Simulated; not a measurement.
Si2H7OCl: several calculations on one system

## 1. Relaxation

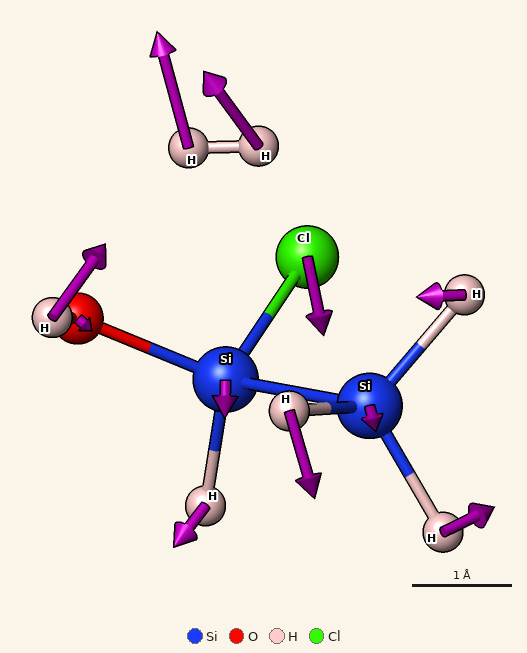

A relaxation of Si₂H₇OCl. The starting structure is drawn; purple arrows show the displacements, at their true length. The two geometries are superimposed by the best rigid fit.

A ball-and-stick model, seen from a free direction.

The run was meant to prepare an end point of a later path (reaction) calculation, from a guessed geometry; whether the relaxed structure still is that end point isn't judged here.

Computed with RKS CAM-B3LYP/6-31G*.

The input:
```yaml
crystal:
  periodic: [false, false, false]
  atoms:
    - { symbol: Si, position_ang: [-0.148071, 0.181925, 0.043333] }
    - { symbol: O, position_ang: [-0.071599, 0.287181, 1.705343] }
    - { symbol: H, position_ang: [-0.604233, -0.331243, 2.219341] }
    - { symbol: Cl, position_ang: [1.77852, 0.404451, -0.676797] }
    - { symbol: H, position_ang: [-0.853463, 1.384236, -0.457614] }
    - { symbol: Si, position_ang: [-1.129488, -1.783866, -0.78206] }
    - { symbol: H, position_ang: [-1.967582, -2.374468, 0.29769] }
    - { symbol: H, position_ang: [-2.012192, -1.474124, -1.935381] }
    - { symbol: H, position_ang: [-0.11187, -2.783093, -1.188253] }
    - { symbol: H, position_ang: [1.209704, -1.927404, 0.972431] }
    - { symbol: H, position_ang: [1.088575, -1.601496, 1.588667] }
basis:
  gaussian: { orbitals: "6-31G*" }
hamiltonian:
  xc: cam_b3lyp
relax:
  f_tol: 0.03
  max_steps: 50
```

Launched with:
```bash
dft run input.yaml --threads 2 --pin off --max-ram 3072MiB --backend cpu --events-out ev --progress --plain --runs-dir out
```

### Describe the change and its energy.

The atom that moves furthest after the best rigid fit is H11 (1.25 Å). Largest moves by element: H 1.25 Å, Cl 0.85 Å, Si 0.41 Å, O 0.20 Å. Among the contacts that change: H10–H11 0.708 → 0.746 Å, Si1–O2 1.667 → 1.650 Å, Si1–Cl4 2.069 → 2.084 Å, Si1–Si6 2.347 → 2.337 Å. Among the angles between lasting bonds that change: Cl4–Si1–Si6 110.9° → 106.9°, O2–Si1–Cl4 107.3° → 110.6°, Cl4–Si1–H5 103.8° → 106.9°. Among other motions, groups turn about Si1–O2 by about 70°, Si1–Si6 by about 45°. The energy falls by 36.8 kJ/mol in 19 accepted moves (22 points after the start). Largest force component: 1.3 eV/Å at the start, 0.023 eV/Å at the end. The line search rejected the trial steps at points 6, 9, 13 of the run, counted from 0.

Limits of the set-up: the start holds two separate molecules, 2.2 Å apart at their closest, whose relative position is a soft coordinate and is computed without a dispersion correction.

## 2. Relaxation

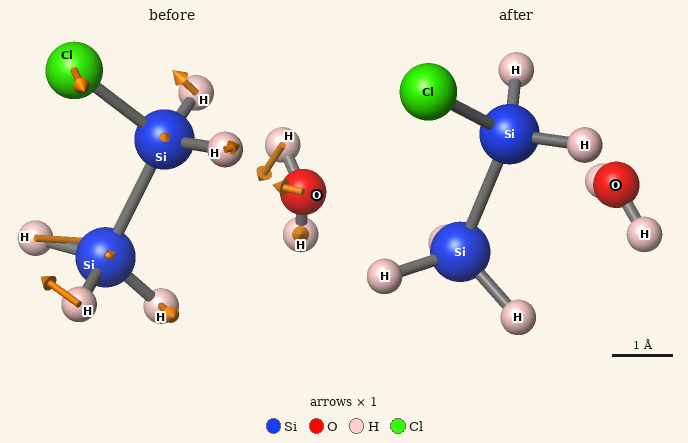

The structure of Si₂H₇OCl before (left) and after (right) a relaxation, at one scale. The orange arrows give the displacements, at their true length.

The picture is a ball-and-stick view, seen from a free direction.

The run was meant to prepare an end point of a later path (reaction) calculation, from a guessed geometry; whether the relaxed structure still is that end point isn't judged here.

All numbers below come from RKS CAM-B3LYP/6-31G* in the program.

The input:
```yaml
crystal:
  periodic: [false, false, false]
  atoms:
    - { symbol: Si, position_ang: [0.513625, -0.185578, -0.359223] }
    - { symbol: O, position_ang: [-0.527882, -0.273524, 2.322506] }
    - { symbol: H, position_ang: [-1.077278, -1.011186, 2.632759] }
    - { symbol: Cl, position_ang: [1.771295, -0.032211, -2.026325] }
    - { symbol: H, position_ang: [-0.063967, 1.154867, -0.144574] }
    - { symbol: Si, position_ang: [-1.052139, -1.847304, -0.852954] }
    - { symbol: H, position_ang: [-1.86994, -2.198534, 0.337646] }
    - { symbol: H, position_ang: [-1.956583, -1.388835, -1.936744] }
    - { symbol: H, position_ang: [-0.337136, -3.066541, -1.30886] }
    - { symbol: H, position_ang: [1.381347, -0.558834, 0.766902] }
    - { symbol: H, position_ang: [0.396957, -0.61022, 2.355566] }
basis:
  gaussian: { orbitals: "6-31G*" }
hamiltonian:
  xc: cam_b3lyp
relax:
  f_tol: 0.03
  max_steps: 50
```

Launched with:
```bash
dft run input.yaml --threads 2 --pin off --max-ram 3072MiB --backend cpu --events-out ev --progress --plain --runs-dir out
```

Question: Describe what moved and what it gained.

Answer: H9 moves most after the best rigid fit: 1.31 Å. Largest moves by element: H 1.31 Å, Cl 0.83 Å, O 0.62 Å, Si 0.21 Å. Among the contacts that change: Si1–O2 2.878 → 2.741 Å, O2–H11 0.985 → 0.968 Å, Si1–H10 1.470 → 1.478 Å, Si1–Cl4 2.094 → 2.102 Å. Bond angles that change, for instance: Si1–Si6–H8 110.1° → 112.2°, Cl4–Si1–Si6 106.6° → 108.7°. Among other motions, groups turn about Si1–Si6 by about 65°. After 20 accepted moves (22 points after the start) the energy has fallen by 4.06 kcal/mol. The largest force component goes from 0.88 to 0.019 eV/Å. The line search rejected the trial steps at points 5, 15 of the run, counted from 0.

## 3. Path

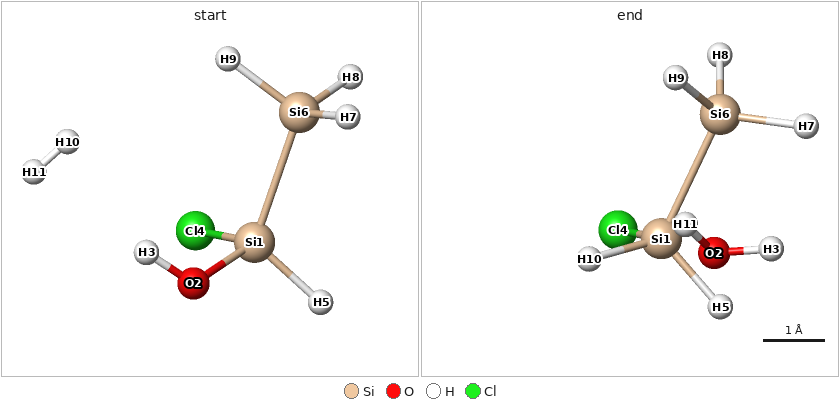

The two relaxed end points of a path for Si2H7OCl, made up at the start of Si$_{2}$H$_{5}$OCl and H₂. Style: ball-and-stick. Shown from a free direction.

Method: RKS CAM-B3LYP/6-31G*.

Set-up: 5 movable images; climbing image; force threshold 0.03 eV/Å; iteration limit 60.

Start:
```xyz
11

Si   -0.4898    0.3655   -0.0744
O    -0.1351    0.2621    1.5342
H     0.4486   -0.4514    1.8244
Cl    1.2152    0.8456   -1.1731
H    -1.4135    1.5116   -0.1916
Si   -1.3230   -1.6341   -0.9510
H    -2.6014   -1.9888   -0.2826
H    -1.5554   -1.5057   -2.4105
H    -0.3458   -2.7275   -0.7081
H     1.4421   -2.5256    1.8945
H     1.9365   -2.1696    2.3250
```

End:
```xyz
11

Si    0.4238    0.1266   -0.3413
O    -0.0483   -1.0837    2.0727
H    -0.9350   -1.1205    2.4586
Cl    0.8437    1.0679   -2.1731
H    -0.1822    1.1753    0.5054
Si   -1.0083   -1.6750   -0.7371
H    -2.2514   -1.5424    0.0690
H    -1.3998   -1.7786   -2.1661
H    -0.3524   -2.9511   -0.3452
H     1.7395   -0.2894    0.1876
H     0.3487   -1.9470    2.2561
```

### Predict the minimum-energy path and its barrier.

The highest point, image 3, lies 2.54 eV above the start and 1.93 eV above the end; the end is at +0.61 eV relative to the start. Breaking: H10–H11 (0.75 → 1.12 at the top → 2.99 Å), Si1–O2 (1.65 → 1.86 at the top → 2.74 Å). Forming: O2–H11 (3.29 → 1.15 at the top → 0.97 Å), Si1–H10 (4.00 → 1.77 at the top → 1.48 Å). The band is converged. At the top, the vibrational analysis gives one imaginary mode (1518i cm⁻¹), as a transition state must have.

Energies of the converged images:

```csv
image,path (Å),E (eV)
0,0.00,0.000
1,1.57,0.031
2,3.14,0.166
3,4.71,2.543
4,6.27,0.978
5,7.83,0.664
6,9.39,0.614
```

The geometry at the top of the path:

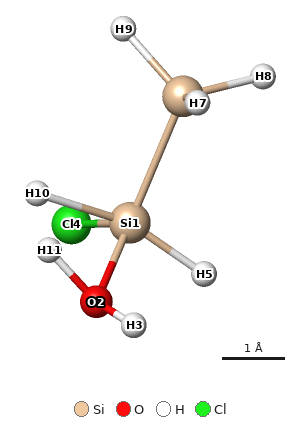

Limits of the set-up: the start holds two separate molecules, 2.3 Å apart at their closest, whose relative position is a soft coordinate and is computed without a dispersion correction.

The run took 5.5 min on 2 threads of Arm Neoverse V2, with other jobs on the host, peak memory 0.21 GiB.
